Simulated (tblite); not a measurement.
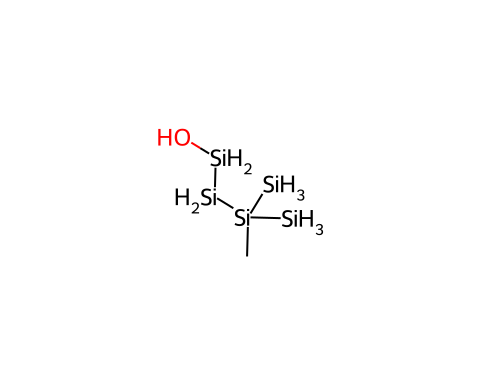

(Drawn from a calculation with tblite.)

2D structure.

Q: Give its SMILES.

A: C[Si]([SiH3])([SiH3])[SiH2][SiH2]O

Q: Give the formula, hydrogens included.

A: CH14OSi5.

Timing: the GFN2-xTB harmonic vibrations run behind this (21 atoms in its input) took 4.9 s on one thread of Intel Xeon at 2.5 GHz, with a peak memory of 0.18 GiB. The host was shared with other jobs, which can slow a run.
